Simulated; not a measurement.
# Thickness series of a ZrN/ZnO/HfB2 junction, part 3 of 6

How fast does the current through ZrN/ZnO/HfB2 fall with each added layer? The lower electrode is ZrN rock salt(111), the upper one HfB2 AlB2(0001); the barrier is ZnO wurtzite(0001) (whole bilayers). In the first transport cell, after relaxation, the nearest pair of electrode and barrier is Zr–O at 2.08 Å, along the normal, at the lower face and B–Zn at 2.78 Å, at a slant, at the upper one. All share a net of side 3.271 Å, which strains the lower electrode by +0.6 %, the upper one by +3.8 % and the barrier by -0.6 %, against typed lattice constants near PBE's. The first steps treat the bulk electrodes alone.

PBE DFT, plane waves, PAW files (the session's first sound run).

So far: Starting point; The strained electrode, 6 atoms, electrode ZrN rock salt(111); Layer spacing of the electrode, 3 atoms, electrode HfB2 AlB2(0001); Relaxing the interfaces.

### 4. Relaxing the interfaces (continued)

Relaxation path:

```tsv
step	energy less that of the first step (eV)	largest force component (eV/Å)
1	0.0000	5.3399
2	-2.0758	2.1105
3	-3.1551	1.8688
4	-3.8227	2.0660
5	-4.2622	1.0072
6	-4.4631	0.4603
7	-4.5056	0.1478
8	-4.5096	0.1095
9	-4.5107	0.0089
```

Forces are held to the 6 operations that the run works with; a distortion that breaks them can't arise in this run.

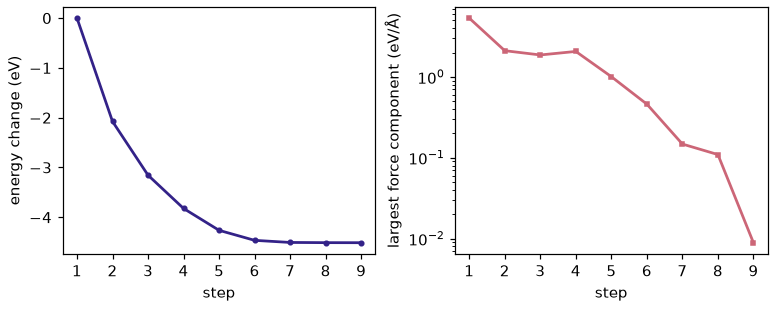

Energy and largest force along the relaxation.

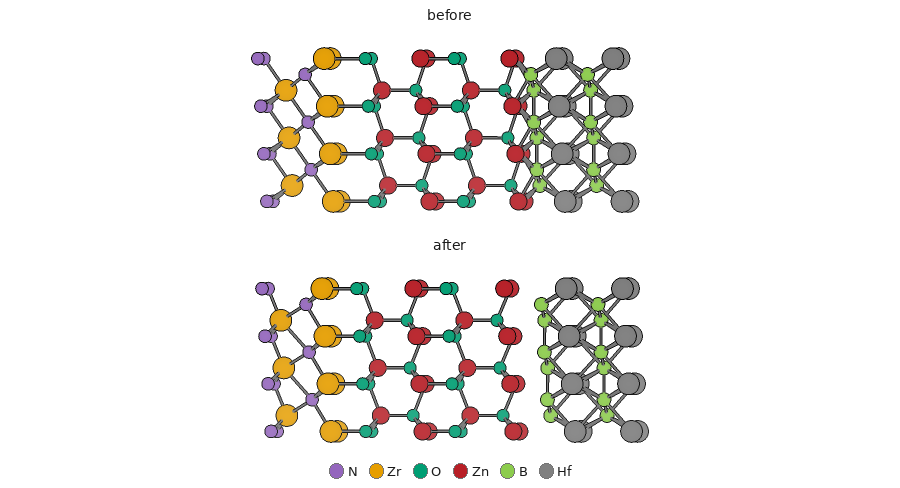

The structure before and after the relaxation, drawn at the same scale. Bonds to atoms that aren't drawn are left out.

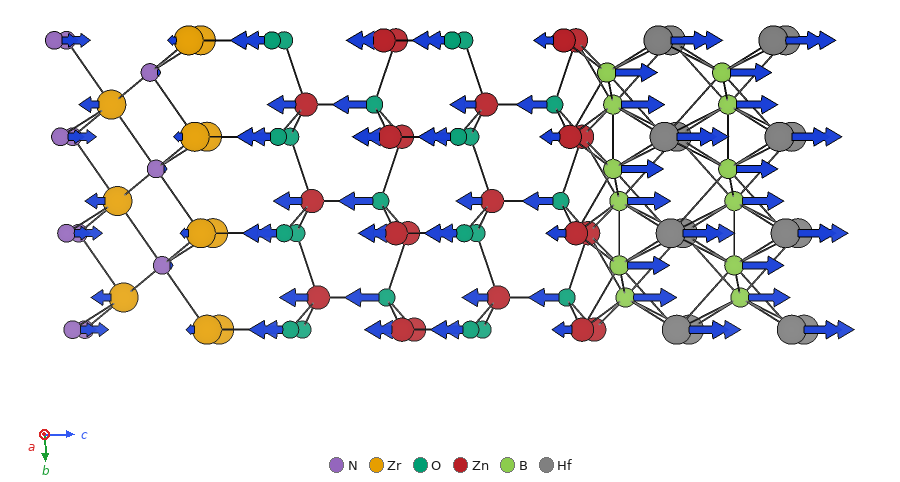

Displacements in the relaxation, exaggerated; the longest in the cell stands for 0.65 Å. Bonds to atoms that aren't drawn are left out. 1×3×1 cells are drawn. Some periodic images of atoms are drawn too.

The atoms that moved most (Å):

```tsv
atom	dx	dy	dz	length
B13	0.000	0.000	0.650	0.650
B14	0.000	0.000	0.634	0.634
B17	0.000	0.000	0.624	0.624
B16	0.000	0.000	0.623	0.623
Hf15	0.000	0.000	0.597	0.597
Hf18	0.000	0.000	0.572	0.572
O7	0.000	0.000	-0.521	0.521
O5	0.000	0.000	-0.518	0.518
```

Numbers from this step:

| Property | Result |
| --- | --- |
| free energy | -56756.0611 eV |
| Fermi energy | 6.289 eV |

The largest force component on a free atom ends at 0.0089 eV/Å. At one or more of this run's solves the program warned of density in the dipole ramp over its bound, where dipole, forces and levels can be off.

### 5. The open system: T(E)

This step: PBE DFT, plane waves, PAW files; ballistic transmission by layer matching between semi-infinite leads.

System of this step: ZrN/ZnO/HfB2. The cell holds 46 atoms: 8 Zr, 7 N, 4 O, 4 Zn, 16 B and 7 Hf. Cell: a = 3.271 Å, b = 3.271 Å, c = 69.082 Å, α = 90.0°, β = 90.0°, γ = 120.0°. Regions: left electrode, 15 atoms (8 Zr and 7 N); barrier, 8 atoms (4 O and 4 Zn); right electrode, 23 atoms (16 B and 7 Hf). Vacuum lies along c.

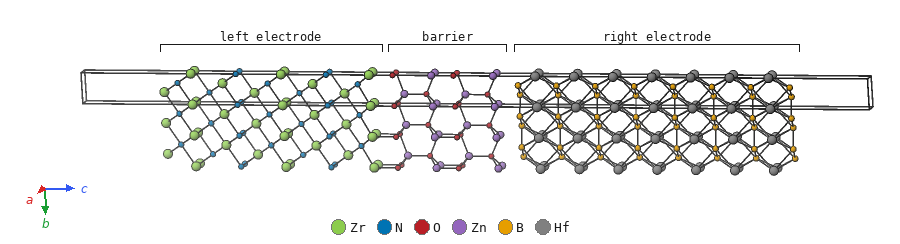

The cell of this step (zirconium green, nitrogen blue, oxygen red, zinc purple, boron orange, hafnium grey). Bonds to atoms that aren't drawn are left out. 1×3×1 cells are drawn. Some periodic images of atoms are drawn too.

The relaxed core is set between ideal electrode layers (this cell holds 8 atomic planes between the electrodes; where that differs from the relaxed slab, whole periods were copied in or cut out without a new relaxation), which the solver continues as semi-infinite leads. A wide energy window on a coarse mesh (12×12) shows where the Fermi level lies against the barrier's bands; the projected density of states shows how far the metals' states reach in.

Input file input.yaml:

```yaml
crystal:
  lattice:
    - [3.271, 0.0, 0.0]
    - [-1.6355, 2.8327690958, 0.0]
    - [0.0, 0.0, 69.0816250788]
  atoms:
    - { symbol: Zr, position: [0.33333333, 0.66666667, 0.1013294055] }
    - { symbol: "N", position: [0.66666667, 0.33333333, 0.1204242152] }
    - { symbol: Zr, position: [0.0, 0.0, 0.1395190249] }
    - { symbol: "N", position: [0.33333333, 0.66666667, 0.1586138347] }
    - { symbol: Zr, position: [0.66666667, 0.33333333, 0.1777086444] }
    - { symbol: "N", position: [0.0, 0.0, 0.1968034541] }
    - { symbol: Zr, position: [0.33333333, 0.66666667, 0.2158982638] }
    - { symbol: "N", position: [0.66666667, 0.33333333, 0.2349930735] }
    - { symbol: Zr, position: [0.0, 0.0, 0.2540878832] }
    - { symbol: "N", position: [0.33333333, 0.66666667, 0.273182693] }
    - { symbol: Zr, position: [0.66666667, 0.33333333, 0.2922775027] }
    - { symbol: "N", position: [0.0, 0.0, 0.3113723124] }
    - { symbol: Zr, position: [0.33333333, 0.66666667, 0.3304671221] }
    - { symbol: "N", position: [0.66666667, 0.33333333, 0.3495619318] }
    - { symbol: Zr, position: [0.0, 0.0, 0.3659248412] }
    - { symbol: O, position: [0.0, 0.0, 0.3960209765] }
    - { symbol: Zn, position: [0.33333333, 0.66666667, 0.4064576254] }
    - { symbol: O, position: [0.33333333, 0.66666667, 0.434496557] }
    - { symbol: Zn, position: [0.0, 0.0, 0.4452401741] }
    - { symbol: O, position: [0.0, 0.0, 0.4734166697] }
    - { symbol: Zn, position: [0.33333333, 0.66666667, 0.484039466] }
    - { symbol: O, position: [0.33333333, 0.66666667, 0.5122963068] }
    - { symbol: Zn, position: [0.0, 0.0, 0.5238455767] }
    - { symbol: B, position: [0.33333333, 0.66666667, 0.5536347028] }
    - { symbol: B, position: [0.66666667, 0.33333333, 0.5534043389] }
    - { symbol: Hf, position: [0.0, 0.0, 0.5774540487] }
    - { symbol: B, position: [0.33333333, 0.66666667, 0.6021630138] }
    - { symbol: B, position: [0.66666667, 0.33333333, 0.6021630138] }
    - { symbol: Hf, position: [0.0, 0.0, 0.6268719788] }
    - { symbol: B, position: [0.33333333, 0.66666667, 0.6515809439] }
    - { symbol: B, position: [0.66666667, 0.33333333, 0.6515809439] }
    - { symbol: Hf, position: [0.0, 0.0, 0.676289909] }
    - { symbol: B, position: [0.33333333, 0.66666667, 0.700998874] }
    - { symbol: B, position: [0.66666667, 0.33333333, 0.700998874] }
    - { symbol: Hf, position: [0.0, 0.0, 0.7257078391] }
    - { symbol: B, position: [0.33333333, 0.66666667, 0.7504168041] }
    - { symbol: B, position: [0.66666667, 0.33333333, 0.7504168041] }
    - { symbol: Hf, position: [0.0, 0.0, 0.7751257692] }
    - { symbol: B, position: [0.33333333, 0.66666667, 0.7998347343] }
    - { symbol: B, position: [0.66666667, 0.33333333, 0.7998347343] }
    - { symbol: Hf, position: [0.0, 0.0, 0.8245436993] }
    - { symbol: B, position: [0.33333333, 0.66666667, 0.8492526644] }
    - { symbol: B, position: [0.66666667, 0.33333333, 0.8492526644] }
    - { symbol: Hf, position: [0.0, 0.0, 0.8739616294] }
    - { symbol: B, position: [0.33333333, 0.66666667, 0.8986705945] }
    - { symbol: B, position: [0.66666667, 0.33333333, 0.8986705945] }
kpoints:
  mp_grid: { grid: [12, 12, 1] }
scf:
  occupations: { method: fermi_dirac, width: 0.1 }
  max_iter: 150
hamiltonian:
  xc: pbe
output:
  transmission:
    kmesh: [12, 12]
    e_range: [-2, 3]
    de: 0.1
    leads: [[6, 8], [34, 37]]
  dos: { projected: true, e_range: [-6, 5], de: 0.05 }
  write_potential: true
  write_density: true
  volumetric_format: npy
  elf: true
```

The run is started by

```console
$ dft run input.yaml --threads 4 --pin off --max-ram 10240MiB --backend cpu --events-out ev --progress --plain --runs-dir out
```

Numbers of over 12 decimals in the logs are rounded to 6 here.

Output:

```text
[...]
Crystal: 46 atoms, lattice volume = 640.109 Å³
Basis set: ecut = 420 eV, 12735 PW (Γ)
Bands: 263, of which v1, the nominal top of the filled ones, is band 217 counted from 1 (216 counted from 0)
Symmetry: 6 space group operations
[...]
k-points: 19 of 144 (time reversal used)
[...]
SCF iter   1: F=—  HF=-164291.240087 eV  |F-HF|=—  |Δ(HF+E_count)|=         —  Δρ=9.85e-3  dr2=7.44e1  ethr=1.77e-3  ⟨swp⟩=8.3  Hψ=22713  notcnv=0  defer=73
[...]
SCF iter  12: F=-164290.716604 eV  HF=-164290.716604 eV  |F-HF|=5.71e-8  |Δ(HF+E_count)|=   1.14e-8  Δρ=1.59e-6  dr2=7.35e-8  ethr=2.31e-11  ⟨swp⟩=20.9  Hψ=22115  notcnv=0
SCF 1 converged in 12 iterations: F = -164290.716604 eV  dr2 = 7.35e-8
[...]
transmission: 110 of 1083 steps passed
transmission: 220 of 1083 steps passed
[...]
transmission: 1083 of 1083 steps passed
WARN: The output density's exchange-correlation potential varies sharply where the density is thin. Do not read a vacuum level from v_tot or v_xc, or from such a field of the output density. On a cell that repeats whose density bears no net charge and no dipole along the vacuum's axis use v_es (v_loc + v_h of the components); under efield.dipole_correction with no amplitude use v_es + v_field, which holds any externa [...]
SCF converged after 12 iterations
Free energy (F): -164290.716604 eV
[...]
Internal energy: -164290.333010 eV  (E = F + TS)
E sigma→0 (E₀):  -164290.524807 eV
Entropy (-TS):   -0.383594 eV (-8.339 meV/atom)
Fermi energy:    12.372462 eV
[...]
--- Band table (eV; the first three rows and the last of 19) ---
  k-point 0: bands = [... 213 lower, 12.2412, 12.2563, 12.2963, 12.2963, 12.3804, 12.5505, 12.6058, 12.6058, ... 42 higher]
  k-point 1: bands = [... 213 lower, 12.2359, 12.3813, 12.4013, 12.4996, 12.5436, 12.6163, 12.6445, 12.8276, ... 42 higher]
  k-point 2: bands = [... 213 lower, 11.8060, 12.0119, 12.4526, 12.4792, 12.6264, 12.7219, 12.8428, 12.8681, ... 42 higher]
  k-point 18: bands = [... 213 lower, 12.3265, 12.5133, 12.7431, 12.7431, 12.8813, 12.9685, 13.0485, 13.1715, ... 42 higher]
--- Transmission ---
  basis      : 85 plane waves across, 57 finite elements along
  points     : 19, standing for a mesh of 12 x 12
  energies   : 51 from -2.000000 to 3.000000 eV about the Fermi level, 0.100000 eV apart; the leads are filled to 0.000000 eV, and channels, transmission and decay are at 0.000000 eV
  crystal 0  : Zr1N1, at the sites [6, 8], period 2.6382 Å, over 18.47 Å; its Hamiltonian steps by up to 31.0 meV: too much for a lead, lay more layers or, if its atoms are ordered, name the step of that order
    offset         : up to 0.0000 Å between an atom of the period and one for which it stands
    channels       : 1.375000e0 a spin
    conductance    : none, the energies end too early or step too widely for 300 K: set another output.transmission.e_range or a lower de, or, where they end at an eighth of basis.ecutwfc, a higher one
    slowest decay  : 0.2934 /Å at (0.3333, 0.3333)
  crystal 1  : Hf1B2, at the sites [34, 37], period 3.4139 Å, over 23.90 Å; its Hamiltonian steps by up to 69.2 meV: too much for a lead, lay more layers or, if its atoms are ordered, name the step of that order
[...]
channels       : 2.708333e-1 a spin
[...]
slowest decay  : 0.0320 /Å at (0.3333, 0.1667)
  junction   : crystal 0 to crystal 1, 17.40 to 48.58 Å
    transmission   : 2.985017e-2 a spin
[...]
```

Run time: 4.8 min. Hardware: 4 threads of Arm Neoverse V2, shared host; peak memory 5.7 GiB.

Reading the cycles: dr2 is the Hartree energy of the density residual (eV), the measure of convergence; HF is the Harris–Foulkes estimate of the energy, which meets the free energy F at convergence.

This step gave:

```yaml
free_energy: -164290.7166 eV
fermi_energy: 12.37 eV
level_to_which_the_leads_are_filled: 0 eV from the Fermi level
transmission_at_the_fermi_level_a_spin_zone_mean: 0.02985
channels_of_the_lower_lead: 1.375
channels_of_the_upper_lead: 0.2708
potential_step_in_the_lower_lead: 31 meV
potential_step_in_the_upper_lead: 69.2 meV
```

One spin. Transmission, zone mean against energy, zero at the Fermi level:

```tsv
energy (eV)	transmission, zone mean
-2.000	7.5e-4
-1.500	6.4e-4
-1.000	5.5e-5
-0.500	0.00323
0.000	0.0299
0.100	0.0360
0.500	0.0100
1.000	0.0262
1.200	0.0823
1.500	0.0349
1.900	0.112
2.000	0.103
2.300	0.0817
2.500	0.0530
3.000	0.0977
```

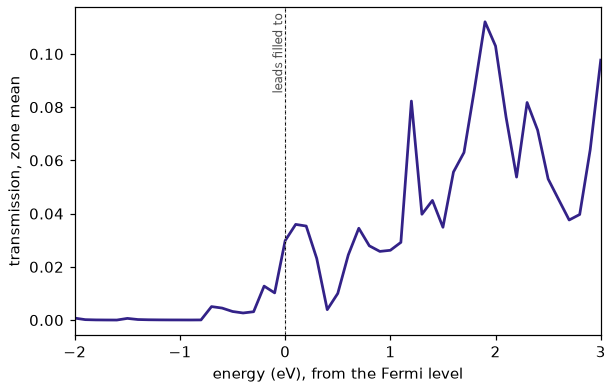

Transmission, zone mean against energy.

One spin. The open channels, zone mean by energy, zero at the Fermi level:

```tsv
energy (eV)	lower lead	upper lead
-2.00	0.396	0.812
-1.70	0.438	0.729
-1.40	0.729	0.604
-1.10	0.729	0.632
-0.80	0.896	0.632
-0.50	1.10	0.215
-0.20	1.33	0.271
0.00	1.38	0.271
0.10	1.38	0.354
0.40	1.54	0.521
0.60	1.71	0.771
0.90	1.71	0.771
1.20	1.71	1.16
1.50	1.79	1.41
1.80	1.89	1.73
2.10	2.35	1.94
2.40	2.47	2
2.70	2.76	1.81
3.00	3.31	1.83
```

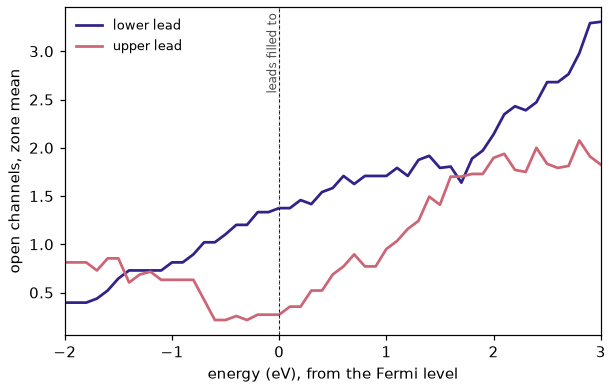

Open channels, zone mean against energy.

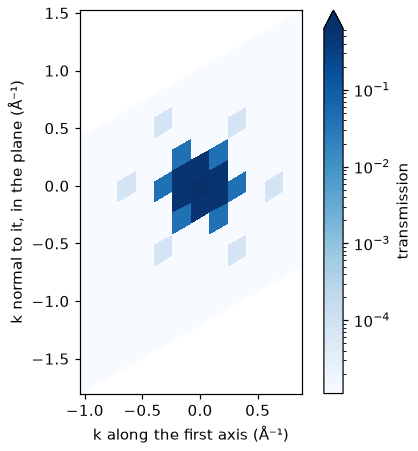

Transmission over k1 and k2. At 0.0000 eV from the Fermi level; zeros and values more than six decades under the largest are shown at that floor.

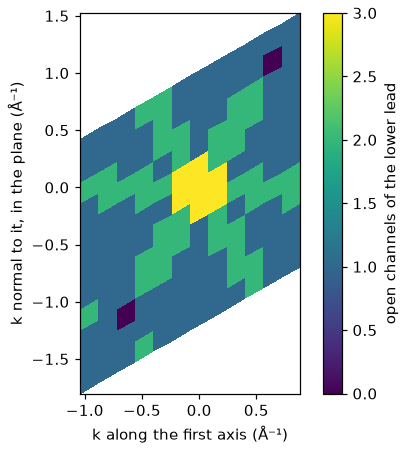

Open channels of the lower lead over k1 and k2. At 0.0000 eV from the Fermi level.

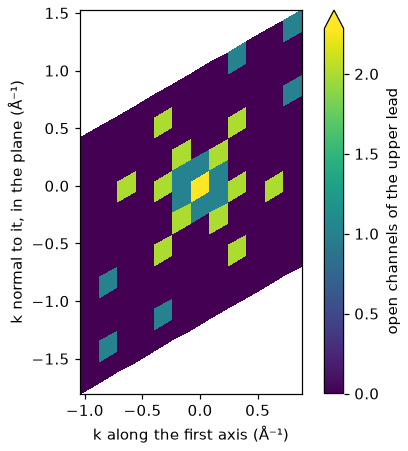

Open channels of the upper lead over k1 and k2. At 0.0000 eV from the Fermi level.

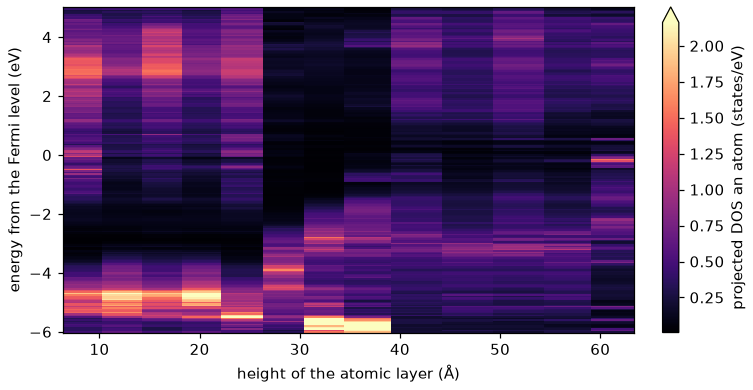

Projected DOS an atom over height of the atomic layer and energy from the Fermi level. Layers: Zr N Zr N Zr N Zr N Zr N Zr N Zr N Zr O Zn O Zn O Zn O Zn B2 Hf B2 Hf B2 Hf B2 Hf B2 Hf B2 Hf B2 Hf B2; projections on atoms miss part of the total, and the computed bands can run out at the top of the range; a column is the mean of 3 neighbouring layers, the last of those left over.

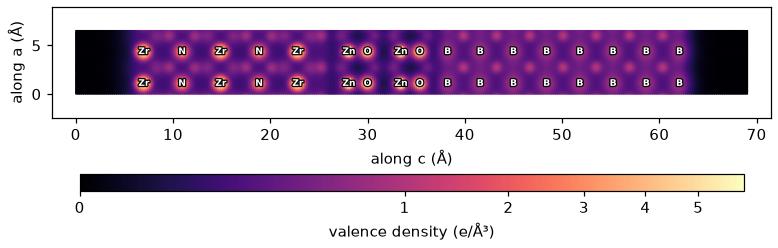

Valence density in the ca plane at fractional y = 0.667, with atoms of Zr and N and Zn and O and B within 0.2 Å of it. It is the smooth field of the valence electrons, not physical close to the nuclei. The colour scale is stretched toward low values.

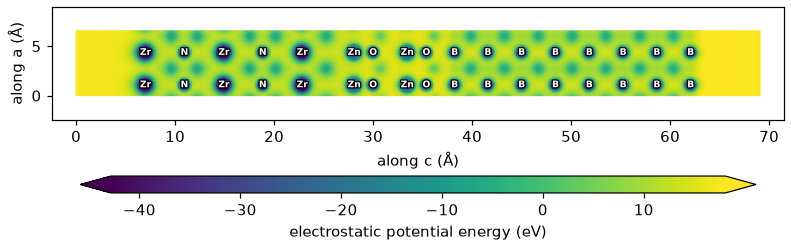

Electrostatic potential energy in the ca plane at fractional y = 0.667, with atoms of Zr and N and Zn and O and B within 0.2 Å of it. With pseudopotentials it is smooth inside the atoms' cores, unlike the true potential.

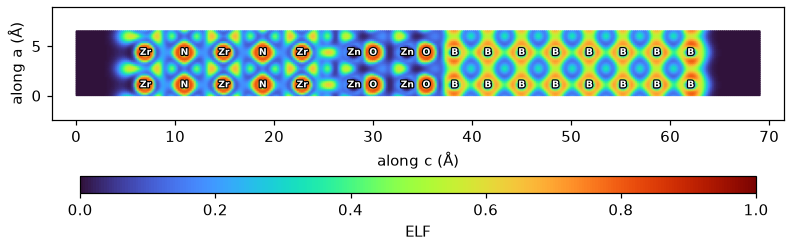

ELF in the ca plane at fractional y = 0.667, with atoms of Zr and N and Zn and O and B within 0.2 Å of it. It is the smooth field of the valence electrons, not physical close to the nuclei.

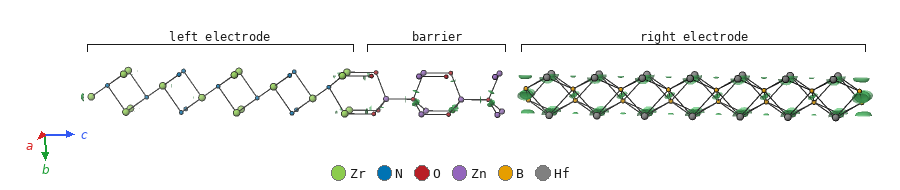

Surface of ELF = 0.83. Bonds to atoms that aren't drawn are left out.

At the Fermi level the transmission is 0.030, as a zone mean for one spin on this coarse mesh. At the Fermi level the layers of this cell's barrier hold from 0.021 to 0.16 states an eV and atom. In the worse lead the potential repeats within 69 meV, which the program flags as too much for a lead, so G carries that doubt.

(Part 3 of 6 ends here.)

[Logs are printed without paths, hosts, clocks, repeated set-up lines and the standing remarks that a program may print on its own settings, such as how far it seeks lower states.]

[Hosts, paths, dates, database ids (printed as entryN), source tags and the programs' standing remarks are cut or masked in the printed files.]
